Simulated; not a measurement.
# 1T-TiTe2 bilayer (AB) in a perpendicular field

Aim: how the 1T-TiTe2 bilayer (AB) screens a field along its normal, and what the field does to its bands. A positive field points along +c.

Program: an electronic-structure code. Level of theory: plane-wave DFT, PBE-D4, built-in PAW, in the first sound run; inputs show where later runs differ. Results are calculated unless marked as measured.

### 1. Set-up

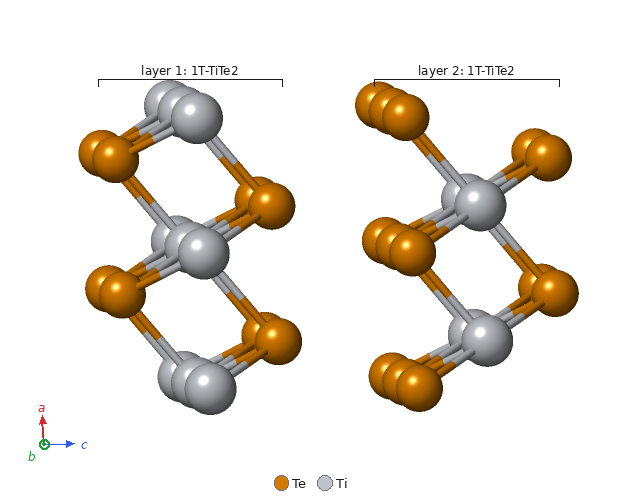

The cell as given, from the side, with the c axis across the page (tellurium orange, titanium light grey). 2×2×1 cells are drawn. Bonds to atoms that aren't drawn are left out. Some periodic images of atoms are drawn too.

The cell holds 6 atoms: 4 Te and 2 Ti. Its edges and angles: a = 3.750 Å, b = 3.750 Å, c = 52.352 Å, α = 90.0°, β = 90.0°, γ = 120.0°. Regions: layer 1: 1T-TiTe2, 3 atoms (2 Te and 1 Ti); layer 2: 1T-TiTe2, 3 atoms (2 Te and 1 Ti). Vacuum lies along c.

As a file:

```cif
data_structure
_symmetry_space_group_name_H-M 'P 1'
_symmetry_Int_Tables_number 1
_cell_length_a 3.7500
_cell_length_b 3.7500
_cell_length_c 52.3518
_cell_angle_alpha 90.000
_cell_angle_beta 90.000
_cell_angle_gamma 120.000
_cell_volume 637.57
loop_
_atom_site_label
_atom_site_type_symbol
_atom_site_fract_x
_atom_site_fract_y
_atom_site_fract_z
_atom_site_occupancy
Te1 Te 0.66667 0.33333 0.39827 1
Ti2 Ti 0.00000 0.00000 0.43337 1
Te3 Te 0.33333 0.66667 0.46848 1
Te4 Te 0.00000 0.00000 0.53152 1
Ti5 Ti 0.33333 0.66667 0.56663 1
Te6 Te 0.66667 0.33333 0.60173 1
```

### 2. Relaxing the slab

The starting cell is a guess, so the in-plane lattice and the atoms are relaxed first, with the slab cut off from its images along the normal.

File input.yaml:

```yaml
crystal:
  lattice:
    - [3.75, 0.0, 0.0]
    - [-1.875, 3.2475952642, 0.0]
    - [0.0, 0.0, 52.3518433073]
  atoms:
    - { symbol: Te, position: [0.6666666667, 0.3333333333, 0.3982667788] }
    - { symbol: Ti, position: [0.0, 0.0, 0.433374632] }
    - { symbol: Te, position: [0.3333333333, 0.6666666667, 0.4684824851] }
    - { symbol: Te, position: [0.0, 0.0, 0.5315175149] }
    - { symbol: Ti, position: [0.3333333333, 0.6666666667, 0.566625368] }
    - { symbol: Te, position: [0.6666666667, 0.3333333333, 0.6017332212] }
  periodic: [true, true, false]
kpoints:
  mp_grid: { grid: [12, 12, 1] }
hamiltonian:
  xc: pbe
  dispersion: d4
scf:
  occupations: { method: fermi_dirac, width: 0.05 }
  convergence: { dr2_threshold: 1.0e-09 }
relax:
  f_tol: 0.004
  max_steps: 90
  cell: {}
output:
  write_potential: true
  write_density: true
  volumetric_format: npy
```

Command:

```sh
$ dft run input.yaml --threads 4 --pin off --max-ram 6144MiB --backend cpu --events-out ev --progress --plain --runs-dir out
```

Numbers of over 12 decimals in the logs are rounded to 6 here.

Log:

```text
Warning: relax.cell: scf.convergence.dr2_threshold = 1e-9 eV is looser than the 1.40680404295e-10 eV advised for a relaxation that steers and ends on the stress (1e-10 eV for each atom of the cell: 6, times the square of relax.cell.stress_2d_tol = 0.05 N/m over 20.7 Å (the atoms' height at the walk's start and 5 Å past either face), 2.421e-2 GPa, over a crystal's default 0.05). What an SCF threshold leaves in a stress goes as its square root, and in the free energy as the threshold itself, and one threshold admits the most on a small cell: [figures from the program's tests cut] Set scf.convergence.dr2_threshold to 1.40680404295e-10 eV or tighter. [rest of the remark cut]
Engine: dft, aarch64-unknown-linux-gnu
Pseudopotentials: kind: paw
Pseudopotential: Te, paw, valence charge 16, recommended cutoff 420 eV (normal), Te.paw
Pseudopotential: Ti, paw, valence charge 12, recommended cutoff 420 eV (normal), Ti.paw
Functional definition: PBE
  parameter kappa = 0.804
  parameter beta = 0.066725
  exchange = pbe_x(kappa = kappa, mu = beta*pi^2/3)
  correlation = pbe_c(beta = beta)
Crystal: 6 atoms, lattice volume = 637.566 Å³
Basis set: ecut = 420 eV, 12535 PW (Γ), exchange–correlation on 54×54×720 points (8 copies of the dense FFT grid, shifted against one another)
Bands: 53, of which v1, the nominal top of the filled ones, is band 44 counted from 1 (43 counted from 0)
Symmetry: 12 space group operations
Space group: P-3m1 (ITA 164), of the structure as read, at distance tolerance 8.6e-5 Å
k-points: 19 of 144
Non-local potential: Te, projectors of the file, l = 0: 2, l = 1: 2, l = 2: 2, l = 3: 2
Non-local potential: Ti, projectors of the file, l = 0: 3, l = 1: 2, l = 2: 3, l = 3: 1
PAW form: soft (Blöchl's): semilocal exchange-correlation on the pseudo side does not see the compensation charge
PAW one-centre angular grid: Te, 590 points (default); XC on 64 Gauss nodes
PAW one-centre angular grid: Ti, 590 points (default); XC on 64 Gauss nodes
Initial density: superposition of atomic densities (neutral atoms: chi_scale 0, normalization atom), corrected by the library's trained network
Initial wavefunctions: pseudopotential atomic-orbital guess
Functional: x = pbe(κ = 0.804, μ = 0.219515), c = pbe(β = 0.066725)
SCF iter   1: F=—  HF=-32925.243826 eV  |F-HF|=—  |Δ(HF+E_count)|=         —  Δρ=1.59e-3  dr2=5.78e-2  ethr=1.77e-3  ⟨swp⟩=14.1  Hψ=5387  notcnv=0
preconditioner: auto → LDOS  [metal: Δε(μ)=0.060 eV  Ē_g=5.875 eV  σ=0.050 eV  W_gap=0.29  n_scr=62 (ndim 8)  ℏωp=8.3 eV  f_vac=0.720  D(μ)=2.89/eV (n_scr^D=14)  β→1.0]
SCF iter   2: F=—  HF=-32925.240262 eV  |F-HF|=—  |Δ(HF+E_count)|=   3.56e-3  Δρ=1.55e-3  dr2=6.62e-2  ethr=6.56e-5  ⟨swp⟩=3.9  Hψ=2484  notcnv=0  defer=8
SCF iter   3: F=—  HF=-32925.235682 eV  |F-HF|=—  |Δ(HF+E_count)|=   4.58e-3  Δρ=3.98e-4  dr2=4.86e-3  ethr=6.56e-5  ⟨swp⟩=2.3  Hψ=1397  notcnv=0  defer=8
SCF iter   4: F=—  HF=-32925.235243 eV  |F-HF|=—  |Δ(HF+E_count)|=   4.39e-4  Δρ=9.09e-5  dr2=9.68e-5  ethr=5.52e-6  ⟨swp⟩=3.0  Hψ=1433  notcnv=0  defer=8
SCF iter   5: F=—  HF=-32925.235280 eV  |F-HF|=—  |Δ(HF+E_count)|=   3.73e-5  Δρ=2.10e-5  dr2=1.95e-6  ethr=1.10e-7  ⟨swp⟩=3.3  Hψ=1763  notcnv=0  defer=8
SCF iter   6: F=—  HF=-32925.235309 eV  |F-HF|=—  |Δ(HF+E_count)|=   2.91e-5  Δρ=8.24e-6  dr2=1.35e-6  ethr=2.22e-9  ⟨swp⟩=3.5  Hψ=2233  notcnv=0  defer=8
SCF iter   7: F=—  HF=-32925.235310 eV  |F-HF|=—  |Δ(HF+E_count)|=   6.43e-7  Δρ=2.83e-6  dr2=2.38e-7  ethr=1.54e-9  ⟨swp⟩=2.9  Hψ=1993  notcnv=0  defer=8
SCF iter   8: F=—  HF=-32925.235310 eV  |F-HF|=—  |Δ(HF+E_count)|=   1.18e-7  Δρ=9.22e-7  dr2=5.28e-9  ethr=2.71e-10  ⟨swp⟩=3.2  Hψ=1674  notcnv=0  defer=8
SCF iter   9: F=-32925.235310 eV  HF=-32925.235310 eV  |F-HF|=2.95e-9  |Δ(HF+E_count)|=   3.25e-8  Δρ=2.93e-7  dr2=6.47e-10  ethr=1.14e-12  ⟨swp⟩=12.2  Hψ=7317  notcnv=0
SCF 1 converged in 9 iterations: F = -32925.235310 eV  dr2 = 6.47e-10
  greatest PAW one-centre occupation: 0.999 electrons in one spin orbital (limit 2), on the Ti atom at site 4 (counted from 0), in its partial waves of l = 0
relax step   1: F+E_penalty+E_count = -32925.23530986 eV  Δ(F+E_penalty+E_count) = +0.000e0 eV  max|allowed force component| = 8.679e-1 eV/Å  Δτ_max = 0.0000 Å  P = -5.285 N/m  Ω = 637.566 Å³  fix = [c, alpha, beta]  reactions: c -0.000 N/m  (9 SCF iters, accepted)
Crystal: 6 atoms, lattice volume = 627.142 Å³
Basis set: ecut = 420 eV, 12283 PW (Γ), exchange–correlation on 54×54×720 points (8 copies of the dense FFT grid, shifted against one another)
Initial density: handed on by an earlier stage of this run
Initial wavefunctions: those handed on with the density
iter 1 solved again at ethr=9.89e-4 eV; its pass at ethr=3.10e-3 eV (dr2=8.70e-1 eV) is discarded
SCF iter   1: F=—  HF=-32925.363896 eV  |F-HF|=—  |Δ(HF+E_count)|=         —  Δρ=7.42e-3  dr2=8.67e-1  ethr=9.89e-4  ⟨swp⟩=2.0  Hψ=6256  notcnv=0
preconditioner: auto → LDOS  [metal: Δε(μ)=0.093 eV  Ē_g=6.077 eV  σ=0.050 eV  W_gap=0.39  n_scr=62 (ndim 8)  ℏωp=8.4 eV  f_vac=0.728  D(μ)=2.63/eV (n_scr^D=14)  β→1.0]
SCF iter   2: F=—  HF=-32925.393036 eV  |F-HF|=—  |Δ(HF+E_count)|=   2.91e-2  Δρ=7.78e-3  dr2=1.10e0  ethr=9.85e-4  ⟨swp⟩=4.2  Hψ=1745  notcnv=0
SCF iter   3: F=—  HF=-32925.281908 eV  |F-HF|=—  |Δ(HF+E_count)|=   1.11e-1  Δρ=6.77e-4  dr2=5.90e-3  ethr=9.85e-4  ⟨swp⟩=3.6  Hψ=1719  notcnv=0  defer=11
SCF iter   4: F=—  HF=-32925.278223 eV  |F-HF|=—  |Δ(HF+E_count)|=   3.68e-3  Δρ=3.93e-4  dr2=3.12e-3  ethr=6.71e-6  ⟨swp⟩=4.1  Hψ=2468  notcnv=0  defer=15
SCF iter   5: F=—  HF=-32925.277645 eV  |F-HF|=—  |Δ(HF+E_count)|=   5.78e-4  Δρ=1.30e-4  dr2=5.56e-4  ethr=3.54e-6  ⟨swp⟩=3.7  Hψ=2022  notcnv=0  defer=15
SCF iter   6: F=—  HF=-32925.277571 eV  |F-HF|=—  |Δ(HF+E_count)|=   7.42e-5  Δρ=3.66e-5  dr2=2.61e-5  ethr=6.32e-7  ⟨swp⟩=3.0  Hψ=1461  notcnv=0  defer=15
SCF iter   7: F=—  HF=-32925.277600 eV  |F-HF|=—  |Δ(HF+E_count)|=   2.96e-5  Δρ=6.09e-6  dr2=4.39e-7  ethr=2.97e-8  ⟨swp⟩=3.1  Hψ=2107  notcnv=0  defer=15
SCF iter   8: F=—  HF=-32925.277643 eV  |F-HF|=—  |Δ(HF+E_count)|=   4.21e-5  Δρ=1.95e-6  dr2=4.90e-8  ethr=4.99e-10  ⟨swp⟩=3.8  Hψ=2340  notcnv=0  defer=15
SCF iter   9: F=—  HF=-32925.277643 eV  |F-HF|=—  |Δ(HF+E_count)|=   3.78e-8  Δρ=6.65e-7  dr2=1.10e-8  ethr=5.57e-11  ⟨swp⟩=3.1  Hψ=2051  notcnv=0  defer=15
SCF iter  10: F=-32925.277643 eV  HF=-32925.277643 eV  |F-HF|=7.73e-9  |Δ(HF+E_count)|=   8.79e-9  Δρ=2.15e-7  dr2=2.59e-10  ethr=1.14e-12  ⟨swp⟩=10.3  Hψ=8063  notcnv=0
SCF 2 converged in 10 iterations: F = -32925.277643 eV  dr2 = 2.59e-10
[...]
SCF iter   6: F=—  HF=-32925.451165 eV  |F-HF|=—  |Δ(HF+E_count)|=   2.13e-5  Δρ=2.04e-5  dr2=2.48e-6  ethr=4.68e-8  ⟨swp⟩=3.8  Hψ=2267  notcnv=0  defer=2
SCF iter   7: F=—  HF=-32925.451208 eV  |F-HF|=—  |Δ(HF+E_count)|=   4.28e-5  Δρ=6.17e-6  dr2=7.71e-7  ethr=2.82e-9  ⟨swp⟩=2.8  Hψ=1931  notcnv=0  defer=2
SCF iter   8: F=—  HF=-32925.451208 eV  |F-HF|=—  |Δ(HF+E_count)|=   4.25e-7  Δρ=2.09e-6  dr2=3.50e-8  ethr=8.76e-10  ⟨swp⟩=3.4  Hψ=1837  notcnv=0  defer=2
SCF iter   9: F=—  HF=-32925.451208 eV  |F-HF|=—  |Δ(HF+E_count)|=   1.10e-7  Δρ=5.24e-7  dr2=2.11e-9  ethr=3.98e-11  ⟨swp⟩=3.5  Hψ=2046  notcnv=0  defer=2
SCF iter  10: F=-32925.451208 eV  HF=-32925.451208 eV  |F-HF|=2.44e-9  |Δ(HF+E_count)|=   9.63e-9  Δρ=1.47e-7  dr2=1.21e-10  ethr=1.14e-12  ⟨swp⟩=11.4  Hψ=6736  notcnv=0
SCF 3 converged in 10 iterations: F = -32925.451208 eV  dr2 = 1.21e-10
relax step   3: F+E_penalty+E_count = -32925.45120834 eV  Δ(F+E_penalty+E_count) = -1.736e-1 eV  max|allowed force component| = 9.214e-2 eV/Å  Δτ_max = 0.1927 Å  P = -0.734 N/m  Ω = 623.648 Å³  energy of the carried Pulay correction = +5.009e-4 eV  fix = [c, alpha, beta]  reactions: c -0.000 N/m  (10 SCF iters, accepted)
[...]
relax step   4: F+E_penalty+E_count = -32925.45131016 eV  Δ(F+E_penalty+E_count) = -1.018e-4 eV  max|allowed force component| = 8.445e-2 eV/Å  Δτ_max = 0.0009 Å  P = -0.728 N/m  Ω = 623.660 Å³  energy of the carried Pulay correction = +5.005e-4 eV  fix = [c, alpha, beta]  reactions: c -0.000 N/m  (6 SCF iters, accepted)
[...]
relax step   5: F+E_penalty+E_count = -32925.45369284 eV  Δ(F+E_penalty+E_count) = -2.383e-3 eV  max|allowed force component| = 7.876e-3 eV/Å  Δτ_max = 0.0170 Å  P = -0.185 N/m  Ω = 620.352 Å³  energy of the carried Pulay correction = +6.212e-4 eV  fix = [c, alpha, beta]  reactions: c -0.000 N/m  (8 SCF iters, accepted)
[...]
relax step   6: F+E_penalty+E_count = -32925.45392144 eV  Δ(F+E_penalty+E_count) = -2.286e-4 eV  max|allowed force component| = 5.925e-4 eV/Å  Δτ_max = 0.0030 Å  P = +0.007 N/m  Ω = 618.733 Å³  energy of the carried Pulay correction = +6.805e-4 eV  fix = [c, alpha, beta]  reactions: c +0.000 N/m  (8 SCF iters, accepted)
Basis set: ecut = 420 eV, 12139 PW (Γ), exchange–correlation on 50×50×720 points (8 copies of the dense FFT grid, shifted against one another)
Initial wavefunctions: pseudopotential atomic-orbital guess (no wavefunctions were taken with the density)
iter 1 solved again at ethr=1.03e-6 eV; its pass at ethr=3.10e-3 eV (dr2=9.04e-4 eV) is discarded
SCF iter   1: F=—  HF=-32925.453132 eV  |F-HF|=—  |Δ(HF+E_count)|=         —  Δρ=1.49e-5  dr2=2.13e-7  ethr=1.03e-6  ⟨swp⟩=5.3  Hψ=8797  notcnv=0
eigensolver tolerance schedule: the retry pair's looser diagonalisation over-reported the residual by 4241.39 of it (diagonalisation noise at an unbounded share of the residual, at the tolerance the schedule requests for it); recorded, not acted on — ethr = c·dr2/N_el stays at c = 1.0e-1
preconditioner: auto → LDOS  [metal: Δε(μ)=0.052 eV  Ē_g=6.132 eV  σ=0.050 eV  W_gap=0.25  n_scr=50 (ndim 8)  ℏωp=8.4 eV  f_vac=0.726  D(μ)=2.45/eV (n_scr^D=14)  β→1.0]
SCF iter   2: F=—  HF=-32925.453196 eV  |F-HF|=—  |Δ(HF+E_count)|=   6.39e-5  Δρ=5.08e-6  dr2=1.83e-7  ethr=2.42e-10  ⟨swp⟩=5.0  Hψ=3234  notcnv=0
SCF iter   3: F=—  HF=-32925.453196 eV  |F-HF|=—  |Δ(HF+E_count)|=   9.53e-8  Δρ=1.52e-6  dr2=5.36e-8  ethr=2.08e-10  ⟨swp⟩=2.9  Hψ=1988  notcnv=0
SCF iter   4: F=—  HF=-32925.453196 eV  |F-HF|=—  |Δ(HF+E_count)|=   3.06e-9  Δρ=6.89e-7  dr2=6.21e-9  ethr=6.10e-11  ⟨swp⟩=3.9  Hψ=2450  notcnv=0
SCF iter   5: F=-32925.453196 eV  HF=-32925.453196 eV  |F-HF|=3.65e-9  |Δ(HF+E_count)|=   9.05e-9  Δρ=1.45e-7  dr2=1.55e-10  ethr=1.14e-12  ⟨swp⟩=14.6  Hψ=8352  notcnv=0
SCF 7 converged in 5 iterations: F = -32925.453196 eV  dr2 = 1.55e-10
relax step   7: F+E_penalty+E_count = -32925.45319562 eV  Δ(F+E_penalty+E_count) = +7.258e-4 eV  max|allowed force component| = 6.387e-4 eV/Å  Δτ_max = 0.0000 Å  P = +0.009 N/m  Ω = 618.733 Å³  fix = [c, alpha, beta]  reactions: c +0.000 N/m  stress off target by 9.44e-3 N/m on what of the cell is left free  SCF on the basis re-selected at this cell (its energy is not comparable with the rows above)  (5 SCF iters)
basis re-selected at this cell: Δ(F+E_penalty+E_count) = +7.258e-4 eV, ΔP = +0.003 N/m vs the last step (what re-selecting the basis moved, of the pressure what is left beyond the Pulay correction that the steps carried, after the strain that the cell walked since its last selection, with what the two solves' SCF thresholds leave and, on support functions, any second-order correction that the steps lacked; it is no measure of the basis error at this ecutwfc). The dense FFT grid was sized anew with the basis: this SCF ran on 25×25×360 points, the steps before it on 27×27×360, so part of this shift can come from that change (see relax.cell in the input reference). [rest of the remark cut]
SCF converged after 5 iterations
Free energy (F): -32925.453196 eV
Harris-Foulkes:  -32925.453196 eV  (|F-HF|=3.65e-9)
Internal energy: -32925.432423 eV  (E = F + TS)
E sigma→0 (E₀):  -32925.442809 eV
Entropy (-TS):   -0.020772 eV (-3.462 meV/atom)
Fermi energy:    -4.819001 eV
--- Per-component energies (eV) ---
  E_band       = -2658.236328
  E_kinetic    = 1267.583412
  E_local      = -526831.498076  (includes V_loc(G=0)·N_el)
  E_nonlocal   = -1223.988872
  E_hartree    = 263327.082297
  E_xc         = -693.425303
  E_vxc        = -662.236795  (∫ρ·V_xc dr)
  E_paw        = -20745.107966  (= ΣΔE_a)
  E_vpaw       = -1862.256539  (= ΣTr[D̂ρ^β])
  E_aug_tail   = -0.000476  (compensation charges beyond the density's cutoff)
  E_ewald      = 251976.092465
  E_disp       = -2.169904  (pairwise vdW)
  E_smearing   = -0.020772  (= −TS)
  E_closure    = 0.000000  (closes the sum)
  Σ components = -32925.453196   (vs F -32925.453196, Δ=0.00e0)
--- Forces (eV/Å), atoms counted from 1 ---
  atom   1  Te    -0.00000000     0.00000000    -0.00031214
  atom   2  Ti     0.00000000    -0.00000000     0.00028163
  atom   3  Te     0.00000000    -0.00000000     0.00063871
  atom   4  Te    -0.00000000     0.00000000    -0.00063871
  atom   5  Ti     0.00000000     0.00000000    -0.00028163
  atom   6  Te     0.00000000    -0.00000000     0.00031214
  max |Σ_I F_I| component: 2.31e-18 eV/Å
--- 2D stress c σ (N/m, compression-positive) ---
        0.009444      -0.000000       0.000000
       -0.000000       0.009444       0.000000
        0.000000       0.000000       0.000000
  P = ½ c Tr σ = 0.0094 N/m
--- Band table (eV; the first three rows and the last of 19) ---
  k-point 0: bands = [... 40 lower, -4.4276, -4.3317, -4.3317, -4.3287, -4.3287, -4.0187, -3.5897, -3.5897, ... 5 higher]
  k-point 1: bands = [... 40 lower, -4.8342, -4.7821, -4.5714, -4.5386, -4.4138, -4.2130, -3.5671, -3.4441, ... 5 higher]
  k-point 2: bands = [... 40 lower, -5.8606, -5.4053, -4.9627, -4.8993, -4.4929, -4.3787, -3.5783, -3.3203, ... 5 higher]
  k-point 18: bands = [... 40 lower, -6.8150, -6.7819, -6.7365, -6.7365, -3.7060, -3.6226, -3.6226, -3.5596, ... 5 higher]
  the weakly bound empty levels are not read free of the cell's end (no_gap_told)
--- Relaxed structure (6 steps of the walk, 6 accepted, 1 SCFs on fresh bases) ---
  F+E_penalty+E_count = -32925.45319562 eV   max|allowed force component| = 6.387e-4 eV/Å   (the final SCF, on the basis selected at the relaxed cell)
  cell:  # Å, volume = 618.7329 Å³
    - [3.694199, 0.0, 0]
    - [-1.847100, 3.199270, 0]
    - [0, 0, 52.3518433073]
  atoms:
    - { symbol: Te, position: [0.666667, 0.333333, 0.401496] }
    - { symbol: Ti, position: [3.015904263089348e-18, 0, 0.435060] }
    - { symbol: Te, position: [0.333333, 0.666667, 0.468430] }
    - { symbol: Te, position: [0, 0, 0.531570] }
    - { symbol: Ti, position: [0.333333, 0.666667, 0.564940] }
    - { symbol: Te, position: [0.666667, 0.333333, 0.598504] }
```

Run time: 78 s. Hardware: 4 threads of Arm Neoverse V1, shared host; peak memory 1.4 GiB.

Step by step:

| step | energy less that of the first step (eV) | largest force component (eV/Å) | volume (Å³) |
| --- | --- | --- | --- |
| 1 | 0.0000 | 0.8679 | 637.57 |
| 2 | -0.0423 | 0.9488 | 627.14 |
| 3 | -0.2159 | 0.0921 | 623.65 |
| 4 | -0.2160 | 0.0844 | 623.66 |
| 5 | -0.2184 | 0.0079 | 620.35 |
| 6 | -0.2186 | 0.0006 | 618.73 |
| 7* | -0.2179 | 0.0006 | 618.73 |

Relaxation steps marked * repeat the geometry before them on a plane-wave basis chosen anew for their cell, so energy and pressure can jump there.

The run keeps the 12 symmetry operations that it works with, so distortions that break them were not tested.

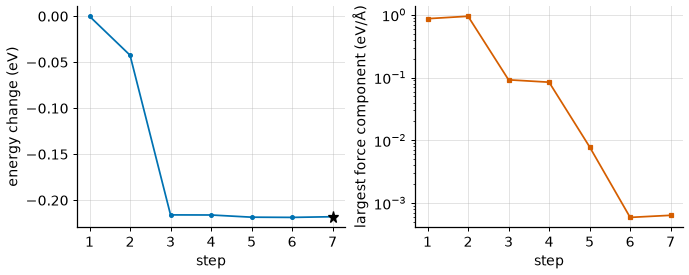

Energy and largest force along the relaxation. Stars mark steps on a basis chosen anew.

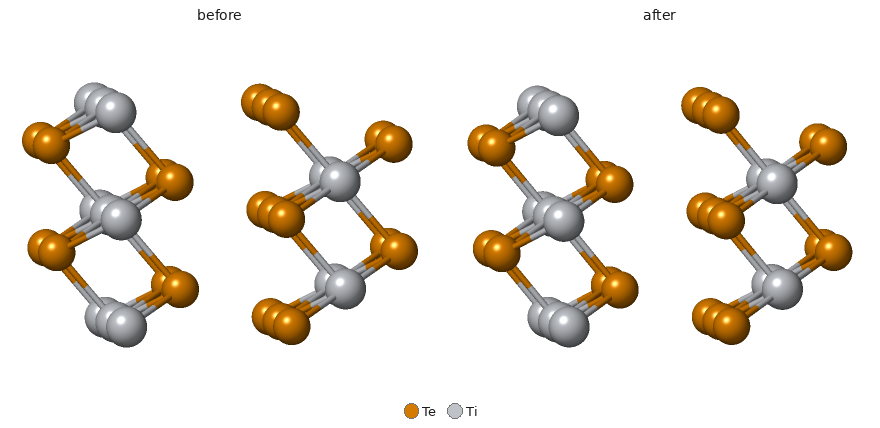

The structure before and after the relaxation, drawn at the same scale. Bonds to atoms that aren't drawn are left out.

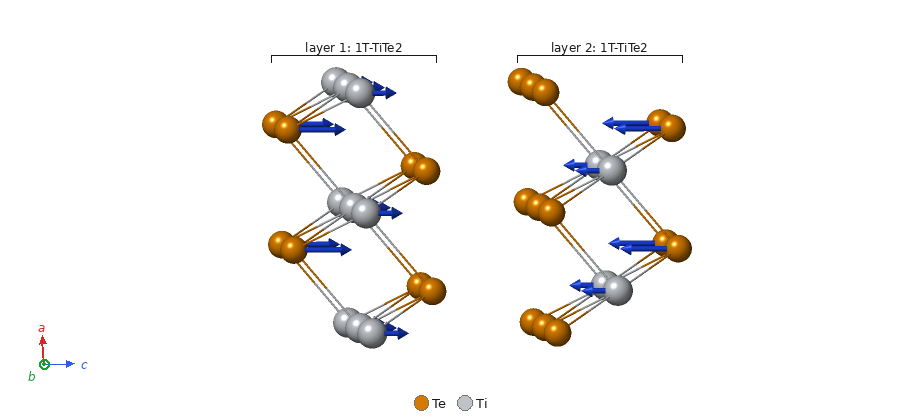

Displacements in the relaxation, exaggerated, measured against the changing cell; the longest in the cell stands for 0.17 Å. Bonds to atoms that aren't drawn are left out. 2×2×1 cells are drawn. Some periodic images of atoms are drawn too.

| cell as run | before | after | change |
| --- | --- | --- | --- |
| a (Å) | 3.750 | 3.694 | -1.5 % |
| b (Å) | 3.750 | 3.694 | -1.5 % |

The atoms that moved most (Å, along periodic axes as changes of fractional coordinates times the final cell, across vacuum about the mean position):

| atom | dx | dy | dz | length |
| --- | --- | --- | --- | --- |
| Te6 | 0.000 | 0.000 | -0.169 | 0.169 |
| Te1 | 0.000 | 0.000 | 0.169 | 0.169 |
| Ti2 | 0.000 | 0.000 | 0.088 | 0.088 |
| Ti5 | 0.000 | 0.000 | -0.088 | 0.088 |

The relaxed structure:

```cif
data_structure
_symmetry_space_group_name_H-M 'P 1'
_symmetry_Int_Tables_number 1
_cell_length_a 3.6942
_cell_length_b 3.6942
_cell_length_c 52.3518
_cell_angle_alpha 90.000
_cell_angle_beta 90.000
_cell_angle_gamma 120.000
_cell_volume 618.73
loop_
_atom_site_label
_atom_site_type_symbol
_atom_site_fract_x
_atom_site_fract_y
_atom_site_fract_z
_atom_site_occupancy
Te1 Te 0.66667 0.33333 0.40150 1
Ti2 Ti 0.00000 0.00000 0.43506 1
Te3 Te 0.33333 0.66667 0.46843 1
Te4 Te 0.00000 0.00000 0.53157 1
Ti5 Ti 0.33333 0.66667 0.56494 1
Te6 Te 0.66667 0.33333 0.59850 1
```

This step gave:

| Property | Result |
| --- | --- |
| energy at zero smearing | -32925.4428 eV |

The lattice constant a goes from 3.750 to 3.694 Å.

(Part 1 of 4 ends here.)

[Logs are printed without paths, hosts, clocks, repeated set-up lines and the standing remarks that a program may print on its own settings, such as how far it seeks lower states.]

[Hosts, paths, dates, database ids (printed as entryN), source tags and the programs' standing remarks are cut or masked in the printed files.]

[Maps of the electrostatic potential energy from the program leave out the sawtooth potential of an applied field or a dipole correction, so their vacuum need not be flat; planar profiles and work functions include it.]
